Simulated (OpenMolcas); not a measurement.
**Run report: C$_{3}$H$_{4}$, excited-state calculation**

- system: C$_{3}$H$_{4}$
- method: CASPT2/ANO-L-VTZP (OpenMolcas 26.06)

The geometry comes from this level: GFN2-xTB.

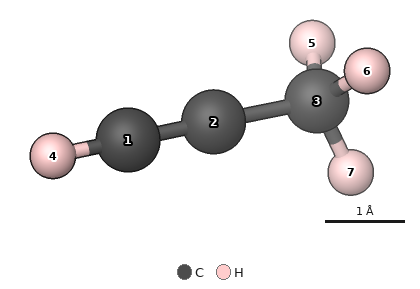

The input geometry (ball-and-stick view, seen at a tilt; atoms are numbered from 1 in the order of the input).

**What the run reported**

```json
{"quantity": "outcome", "value": "refused by the program"}
{"quantity": "basis functions", "value": "146"}
{"quantity": "hardware", "value": "1 thread of Arm Neoverse V1, 24 GiB of memory available, shared host"}
```

Some settings of this run were drawn to be unusual or wrong (dnel set to -1 (from default)). The program refused the input.

**The input**
```
&GATEWAY
COORD
7
angstrom
C       -1.341780      -0.664800      -0.783180
C       -0.397230      -0.188310      -0.225190
C        0.752570       0.375410       0.444200
H       -2.162750      -1.083700      -1.282940
H        1.249080       1.091150      -0.210900
H        0.444290       0.886130       1.356390
H        1.455830      -0.415880       0.701630
BASIS = ANO-L-VTZP
GROUP = NoSym
RICD
&SEWARD
&RASSCF
FILEORB = $CurrDir/step2.RasOrb
SPIN = 1
NACTEL = 9 0 0
INACTIVE = 6
RAS2 = 10
CIROOT = 4 4 1
ORBLISTING = Nothing
&CASPT2
MULTISTATE = all
```

Launch command:
```bash
export MOLCAS_MEM=1860
pymolcas step7.input > step7.log
```

**Output**
```
--- Start Module: gateway ---

                                              &GATEWAY

                       available to each process: 1.9 GB of memory, 1 thread

++    Symmetry information:
      ---------------------

                    Character Table for C1

                             E
                    a        1  x, y, xy, Rz, z, xz, Ry, yz, Rx, I
--

++    Basis set information:
      ----------------------

      Basis set label: C.ANO-L...4S3P2D1F.

      Electronic valence basis set:
      ------------------
      Associated Effective Charge   6.000000 au
      Associated Actual Charge      6.000000 au
      Nuclear Model: Point charge

      Shell  nPrim  nBasis  Cartesian Spherical Contaminant
         s      14       4        X
         p       9       3        X
         d       4       2                 X
         f       3       1                 X

      Basis set label: H.ANO-L...3S2P1D.

      Electronic valence basis set:
      ------------------
      Associated Effective Charge   1.000000 au
      Associated Actual Charge      1.000000 au
      Nuclear Model: Point charge

      Shell  nPrim  nBasis  Cartesian Spherical Contaminant
         s       8       3        X
         p       4       2        X
         d       3       1                 X
--

++    Molecular structure info:
      -------------------------

                    ************************************************
                    **** Cartesian Coordinates / bohr, angstrom ****
                    ************************************************

     Center  Label                x              y              z                     x              y              z
        1      C1              -2.535597      -1.256290      -1.479996             -1.341780      -0.664800      -0.783180
        2      C2              -0.750656      -0.355854      -0.425547             -0.397230      -0.188310      -0.225190
        3      C3               1.422151       0.709422       0.839416              0.752570       0.375410       0.444200
        4      H4              -4.087005      -2.047896      -2.424405             -2.162750      -1.083700      -1.282940
        5      H5               2.360419       2.061975      -0.398543              1.249080       1.091150      -0.210900
        6      H6               0.839586       1.674543       2.563206              0.444290       0.886130       1.356390
        7      H7               2.751120      -0.785899       1.325889              1.455830      -0.415880       0.701630

                    ***************************************
                    *    InterNuclear Distances / bohr    *
                    ***************************************

               1 C1            2 C2            3 C3            4 H4            5 H5            6 H6
    1 C1       0.000000
    2 C2       2.260234        0.000000
    3 C3       4.990738        2.730575        0.000000
    4 H4       1.981267        4.241422        6.971810        0.000000
    5 H5       6.012603        3.940230        2.059682        7.909768        0.000000
    6 H6       6.027364        3.947661        2.059682        7.937513        3.351864        0.000000
    7 H7       6.003635        3.938896        2.058834        7.900462        3.352118        3.352416

               7 H7
    7 H7       0.000000

                    *******************************************
                    *    InterNuclear Distances / angstrom    *
                    *******************************************

               1 C1            2 C2            3 C3            4 H4            5 H5            6 H6
    1 C1       0.000000
    2 C2       1.196064        0.000000
    3 C3       2.640985        1.444958        0.000000
    4 H4       1.048441        2.244464        3.689323        0.000000
    5 H5       3.181732        2.085080        1.089937        4.185669        0.000000
    6 H6       3.189544        2.089012        1.089937        4.200351        1.773730        0.000000
    7 H7       3.176987        2.084374        1.089488        4.180744        1.773865        1.774022

               7 H7
    7 H7       0.000000

                    **************************************
                    *    Valence Bond Angles / degree    *
                    **************************************
                          Atom centers                 Phi
                      2 C2       1 C1       4 H4       179.30
                      1 C1       2 C2       3 C3       179.39
                      2 C2       3 C3       5 H5       109.89
                      2 C2       3 C3       6 H6       110.21
                      2 C2       3 C3       7 H7       109.86
                      5 H5       3 C3       6 H6       108.92
                      5 H5       3 C3       7 H7       108.96
                      6 H6       3 C3       7 H7       108.97

           ***************************************************************
           *              Valence Dihedral Angles / degree               *
           ***************************************************************
                    Atom centers                       Phi1     Phi2     Theta
           3 C3       2 C2       1 C1       4 H4        179.39   179.30   -50.69
           1 C1       2 C2       3 C3       5 H5        179.39   109.89    94.19
           1 C1       2 C2       3 C3       6 H6        179.39   110.21  -145.77
           1 C1       2 C2       3 C3       7 H7        179.39   109.86   -25.68
--

            Nuclear Potential Energy             59.20156565 au

--- Stop Module: gateway /rc=_RC_ALL_IS_WELL_ ---

--- Start Module: seward ---

                                              &SEWARD

                       available to each process: 1.9 GB of memory, 1 thread

               SEWARD will generate:
                  Multipole Moment integrals up to order  2
                  Kinetic Energy integrals
                  Nuclear Attraction integrals (point charge)
                  One-Electron Hamiltonian integrals
                  Velocity integrals
                  Orbital angular momentum around ( -0.5119  -0.2479  -0.2927 )
                  Velocity quadrupole around ( -0.5119  -0.2479  -0.2927 )
                  RI decomposed two-electron repulsion integrals stored Cholesky style
                   - acCD auxiliary basis
                   - CD Threshold:   1.00E-04

                   Integrals are discarded if absolute value <: 1.00E-14
                   Integral cutoff threshold is set to       <: 1.00E-16

            Nuclear Potential Energy             59.20156565 au

      Basis set specifications :
      Symmetry species         a
      Basis functions          146

--- Stop Module: seward /rc=_RC_ALL_IS_WELL_ ---
--- Module seward spent 5 seconds ---

--- Start Module: rasscf ---

                                              &RASSCF

                       available to each process: 1.9 GB of memory, 1 thread

 ******************** ERROR *********************
 ###############################################################################
 ###    ERROR: No such wave function.                                        ###
 ###############################################################################
 The following combined specifications are wrong.
 Nr of active electrons NACTEL=   9
 Nr of active orbitals     NAC=  10
 Spin degeneracy         ISPIN=   1
 There can be no such wave function.
 ************************************************
--- Stop Module: rasscf /rc=_RC_INPUT_ERROR_ ---

.####################.
.# User input error #.
.####################.

    Timing: Wall=6.09 User=5.72 System=0.36
```

Time and hardware: the OpenMolcas run behind this (7 atoms in its input) lasted 6.3 s of wall time on one thread of Arm Neoverse V1. The machine was shared, so the time is rough.
